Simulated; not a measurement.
## Geometry relaxation, with input and output: AlNH₃O (charge −1)

The run: geometry relaxation of AlNH₃O, charge −1. Method and program: UKS BHLYP-D4/def2-SVP.

It belongs to a series of runs on one base structure; here: end point A relaxed.

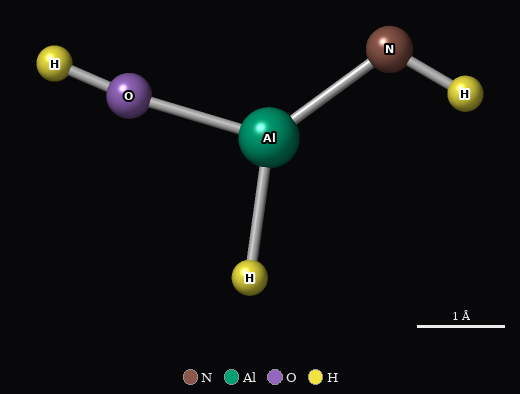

**Figure 1.** The structure as given in the input (ball-and-stick view, seen on its broad side). Sticks mark near contacts.

The input:
```yaml
crystal:
  periodic: [false, false, false]
  atoms:
    - { symbol: "N", position_ang: [-1.53827, -0.61285, -0.41242] }
    - { symbol: Al, position_ang: [-0.02333, 0.1733, -0.16186] }
    - { symbol: O, position_ang: [1.17974, -0.26257, 0.95482] }
    - { symbol: H, position_ang: [-2.10369, -0.18143, -1.14692] }
    - { symbol: H, position_ang: [0.70166, 1.47145, -0.84172] }
    - { symbol: H, position_ang: [1.7839, -0.58789, 1.60809] }
total_charge: -1
magnetization:
  spin_polarized: true
basis:
  gaussian: { orbitals: def2-SVP }
hamiltonian:
  xc: bhlyp
  dispersion: d4
relax:
  f_tol: 0.02
  max_steps: 50
```

Run on 1 CPU thread, shared host.

Launch command:
```bash
dft run input.yaml --threads 1 --pin off --max-ram 2048MiB --backend cpu --events-out ev --progress --plain --runs-dir out
```

Output:
```
Error: YAML parse error: error: line 16 column 7: hamiltonian.xc: unknown variant `bhlyp`, expected one of `lda`, `lda-pw`, `pw92`, `pbe`, `pbesol`, `rpbe`, `revpbe`, `blyp`, `pbe0`, `revpbe0`, `b3lyp`, `b3lyp5`, `hse06`, `wpbeh`, `hiss`, `lc_wpbe`, `cam_b3lyp`, `hf`, `r2scan`, `r2scanh`, `r2scan0`, `r2scan50`
  --> <input>:16:7
   |
14 |   gaussian: { orbitals: def2-SVP }
15 | hamiltonian:
16 |   xc: bhlyp
   |       ^ hamiltonian.xc: unknown variant `bhlyp`, expected one of `lda`, `lda-pw`, `pw92`, `pbe`, `pbesol`, `rpbe`, `revpbe`, `blyp`, `pbe0`, `revpbe0`, `b3lyp`, `b3lyp5`, `hse06`, `wpbeh`, `hiss`, `lc_wpbe`, `cam_b3lyp`, `hf`, `r2scan`, `r2scanh`, `r2scan0`, `r2scan50`
17 |   dispersion: d4
18 | relax:
   |
```

Outcome:

| quantity | value |
| --- | --- |
| outcome | refused by the program |

Diagnosis:

The program refused the input: “YAML parse error: error: line 16 column 7: hamiltonian.xc: unknown variant `bhlyp`, expected one of `lda`, `lda-pw`, `pw92`, `pbe`, `pbesol`, `rpbe`, `revpbe`, `blyp`, `pbe0`, `revpbe0`, `b3lyp`, `b3lyp5`, `hse06`, `wpbeh`, `hiss`, `lc_wpbe`, `cam_b3lyp`, `hf`, `r2scan`, `r2scanh`, `r2scan0`, `r2scan50` --> …”

Timing: the BHLYP-D4/def2-SVP relaxation behind this (6 atoms in its input) lasted 0.08 s of wall time on one thread (processor not recorded). The program was a development build.
